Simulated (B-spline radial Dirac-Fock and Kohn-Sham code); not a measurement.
No²⁺ ([Rn] 5f14), inside a Watson sphere of charge −2 and radius 2.2 Å that stands in for a crystal. Computed with a B-spline radial atomic code: independent-particle Coulomb rates on relativistic LDA orbitals, configuration-average energies from Dirac–Fock.

Predict the main features of the following plot. Auger groups that fill an N6 (4f5/2) hole, as sticks. Kinetic energies count from the vacuum level; very weak lines are left out.

The strongest group is N6-O5O6 at 463.8 eV (15 % of the non-radiative width), followed by N6-O6O7 at 611.9 eV (14 %), N6-O3O6 at 317.6 eV (11 %), N6-O4O6 at 449.1 eV (9.9 %). The lines shown span 24.45 eV to 611.9 eV.

Here it is:

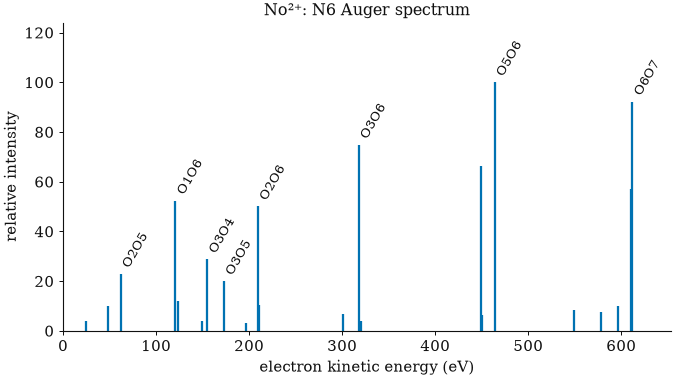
